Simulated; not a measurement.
# Calculations on Li16Cu

**1. Relaxation**

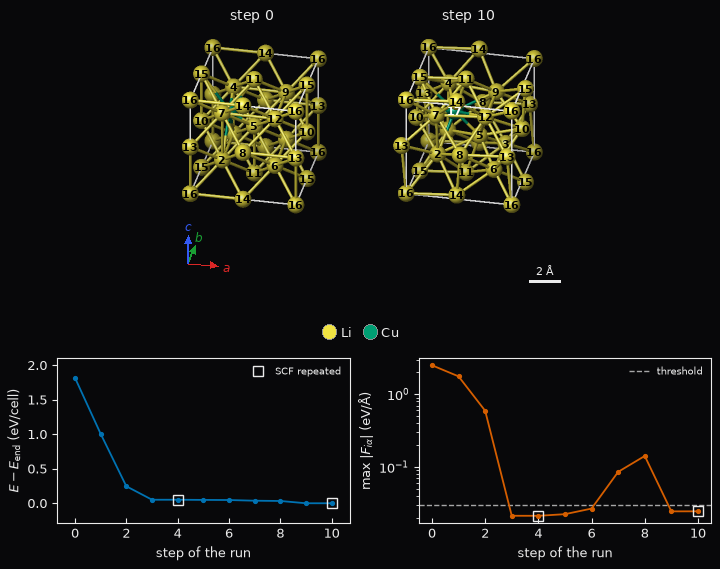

First and last geometry of a relaxation of a defect cell of composition Li16Cu, with the history of the run. Style: ball-and-stick. Shown: the cell of the calculation, reduced to other axes (origin shifted), from a free direction. Lengths and directions refer to the drawn axes.

It is an interstitial Cu in bcc Li. The run was meant to prepare an end point of a later path (interstitial hop) calculation, from a guessed geometry; whether the relaxed structure still is that end point isn't judged here.

Computed with DFT PBE, scalar-relativistic, plane waves, PAW.

The input:
```yaml
crystal:
  lattice:
    - [6.98, 0.0, 0.0]
    - [0.0, 6.98, 0.0]
    - [0.0, 0.0, 6.98]
  atoms:
    - { symbol: Li, position: [0.0, 0.0, 0.0] }
    - { symbol: Li, position: [0.5, 0.0, 0.0] }
    - { symbol: Li, position: [0.0, 0.5, 0.0] }
    - { symbol: Li, position: [0.0, 0.0, 0.5] }
    - { symbol: Li, position: [0.25, 0.25, 0.25] }
    - { symbol: Li, position: [0.5, 0.5, 0.0] }
    - { symbol: Li, position: [0.5, 0.0, 0.5] }
    - { symbol: Li, position: [0.75, 0.25, 0.25] }
    - { symbol: Li, position: [0.0, 0.5, 0.5] }
    - { symbol: Li, position: [0.25, 0.75, 0.25] }
    - { symbol: Li, position: [0.25, 0.25, 0.75] }
    - { symbol: Li, position: [0.5, 0.5, 0.5] }
    - { symbol: Li, position: [0.75, 0.75, 0.25] }
    - { symbol: Li, position: [0.75, 0.25, 0.75] }
    - { symbol: Li, position: [0.25, 0.75, 0.75] }
    - { symbol: Li, position: [0.75, 0.75, 0.75] }
    - { symbol: Cu, position: [0.2481926, 0.0141301, 0.3828337] }
basis:
  ecutwfc: 420.0
kpoints:
  mp_grid: { grid: [4, 4, 4] }
hamiltonian:
  xc: pbe
scf:
  occupations: { method: gaussian, width: 0.15 }
  lower_state_search: "off"
relax:
  f_tol: 0.03
  max_steps: 60
  adjacent_minimum: "off"
output:
  write_density: true
  write_potential: true
  elf: true
  volumetric_format: npy
```

Launched with:
```bash
dft run input.yaml --threads 4 --pin off --max-ram 10240MiB --backend cpu --events-out ev --progress --plain --runs-dir out
```

### What do the curves and the structures tell?

It converged. The largest move is that of Li5, 0.88 Å along [1 0 −1]. By element the largest moves are Li 0.88 Å, Cu 0.60 Å. The lattice vectors keep their values. Near-neighbour distances that change, for instance: Li4–Li5 3.022 → 4.065 Å, Li5–Li7 3.022 → 3.989 Å, Li9–Cu17 3.895 → 3.017 Å, Li12–Cu17 3.906 → 3.067 Å. Bond angles that change, for instance: Li14–Li3–Li15 109.5° → 122.5°, Li13–Li3–Li15 109.5° → 121.1°, Li13–Li6–Li15 109.5° → 120.2°. After 8 accepted moves (10 points after the start) the energy has fallen by 1.818 eV per cell of the calculation. Largest force component: 2.5 eV/Å at the start, 0.025 eV/Å at the end. 2 steps only repeated the SCF at the same geometry. The forces were under the threshold at step 3 (counted from 0), but the run went on from there.

Limits of the set-up: the periodic images lie only 7.0 Å apart, so the values are limited by the cell's size.

**2. Relaxation**

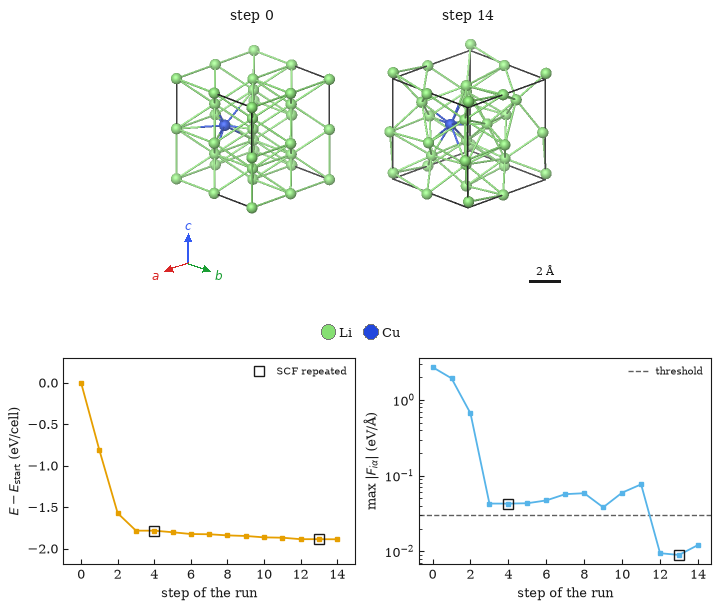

First and last geometry of a relaxation of a defect cell of composition Li16Cu, with the history of the run. A ball-and-stick model of the cell of the calculation (origin shifted), seen from a free direction.

It is an interstitial Cu in bcc Li. The run was meant to prepare an end point of a later path (interstitial hop) calculation, from a guessed geometry; whether the relaxed structure still is that end point isn't judged here.

These are results of an electronic-structure code, DFT PBE, scalar-relativistic, plane waves, PAW, not measurements.

Input
```yaml
crystal:
  lattice:
    - [6.98, 0.0, 0.0]
    - [0.0, 6.98, 0.0]
    - [0.0, 0.0, 6.98]
  atoms:
    - { symbol: Li, position: [0.0, 0.0, 0.0] }
    - { symbol: Li, position: [0.5, 0.0, 0.0] }
    - { symbol: Li, position: [0.0, 0.5, 0.0] }
    - { symbol: Li, position: [0.0, 0.0, 0.5] }
    - { symbol: Li, position: [0.25, 0.25, 0.25] }
    - { symbol: Li, position: [0.5, 0.5, 0.0] }
    - { symbol: Li, position: [0.5, 0.0, 0.5] }
    - { symbol: Li, position: [0.75, 0.25, 0.25] }
    - { symbol: Li, position: [0.0, 0.5, 0.5] }
    - { symbol: Li, position: [0.25, 0.75, 0.25] }
    - { symbol: Li, position: [0.25, 0.25, 0.75] }
    - { symbol: Li, position: [0.5, 0.5, 0.5] }
    - { symbol: Li, position: [0.75, 0.75, 0.25] }
    - { symbol: Li, position: [0.75, 0.25, 0.75] }
    - { symbol: Li, position: [0.25, 0.75, 0.75] }
    - { symbol: Li, position: [0.75, 0.75, 0.75] }
    - { symbol: Cu, position: [0.38578835, 0.01470637, 0.25754976] }
basis:
  ecutwfc: 420.0
kpoints:
  mp_grid: { grid: [4, 4, 4] }
hamiltonian:
  xc: pbe
scf:
  occupations: { method: gaussian, width: 0.15 }
  lower_state_search: "off"
relax:
  f_tol: 0.03
  max_steps: 60
  adjacent_minimum: "off"
```

Command:
```bash
dft run input.yaml --threads 4 --pin off --max-ram 10240MiB --backend cpu --events-out ev --progress --plain --runs-dir out
```

Read the history and describe the run.

Answer. It converged. After 12 accepted moves (14 points after the start) the energy has fallen by 1.887 eV per cell of the calculation. Largest force component: 2.7 eV/Å at the start, 0.012 eV/Å at the end. 2 steps only repeated the SCF at the same geometry. Li5 moves most: 1.22 Å along [−2 2 1]. By element the largest moves are Li 1.22 Å, Cu 0.84 Å. The cell doesn't change. Among the contacts that change: Li5–Li7 3.022 → 4.471 Å, Li2–Li5 3.022 → 4.208 Å, Li11–Cu17 3.926 → 2.895 Å, Li12–Cu17 3.870 → 2.946 Å. Among the angles between lasting bonds that change: Li5–Li3–Li16 180.0° → 137.6°, Li5–Li6–Li14 109.5° → 142.5°, Li5–Li3–Li11 70.5° → 101.7°.

```
step  E − E(0), meV/atom  largest force component, eV/Å                         note
   0                0.00                         2.7204                             
   1              -47.77                         1.9365                             
   2              -92.49                         0.6668                             
   3             -104.86                         0.0427                             
   4             -104.86                         0.0427  same geometry, SCF repeated
   5             -105.98                         0.0432                             
   6             -107.25                         0.0470                             
   7             -107.42                         0.0569                             
   8             -108.22                         0.0586                             
   9             -108.63                         0.0381                             
  10             -109.61                         0.0596                             
  11             -109.85                         0.0767                             
  12             -110.90                         0.0094                             
  13             -110.90                         0.0089  same geometry, SCF repeated
  14             -110.98                         0.0121
```

Limits of the set-up: the periodic images lie only 7.0 Å apart, so the values are limited by the cell's size.

**3. Path**

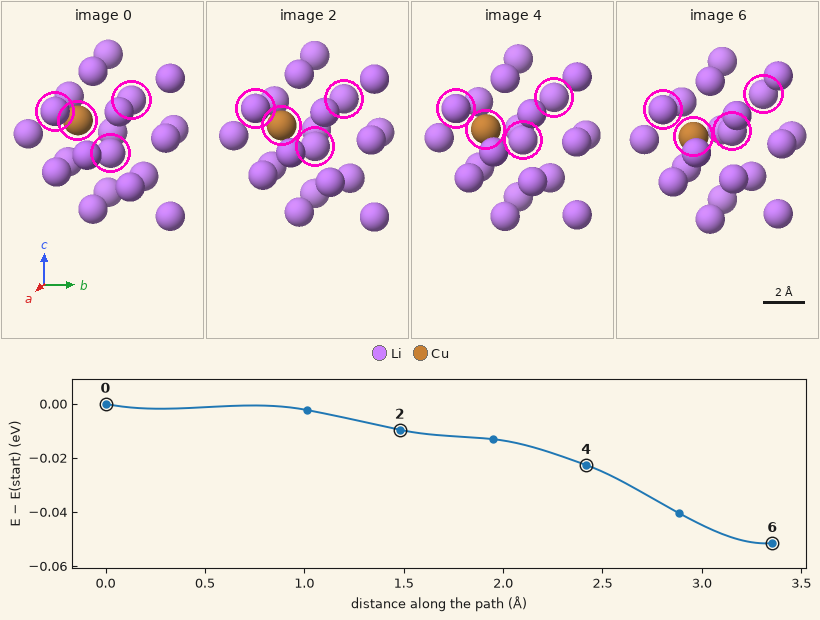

NEB run on Li with an interstitial Cu (17 atoms in the cell). Images are numbered from 0 (start) to 6 (end). Style: spheres-only. Shown: the atoms within 4.8 Å of the middle of the path, slightly off an axis. The atoms that move most are ringed.

Level of theory: DFT PBE, scalar-relativistic, plane waves, PAW. Run with plane-wave cutoff 420 eV; k-point mesh 4 × 4 × 4; Gaussian smearing 0.15 eV; 5 movable images; climbing image; force threshold 0.05 eV/Å; iteration limit 49; starting path by image-dependent pair potential.

**What happens along the path, and what is the barrier?**

A Li atom travels furthest, 1.30 Å from end to end, roughly along [−1 0 1], on a path that bends up to 0.43 Å away from the straight line. It doesn't move alone: Li (0.75 Å), Li (0.96 Å), Cu (1.10 Å) move with it. No barrier shows: the energy is highest at the start, and the end lies 0.052 eV below the start. The band converged in 18 iterations. The largest component of the band force went from 0.92 to 0.026 eV/Å.

Limits of the set-up: the periodic images lie only 7.0 Å apart, so the values are limited by the cell's size.

Wall-clock times with 17 atoms in the input: PBE relaxation (2 runs), 2.4 to 2.7 min each; PBE path search, 40 min. They ran on 4 threads of Arm Neoverse V1. The times give a sense of scale, and aren't a controlled comparison. The hosts were shared with other jobs. The program was a development build.
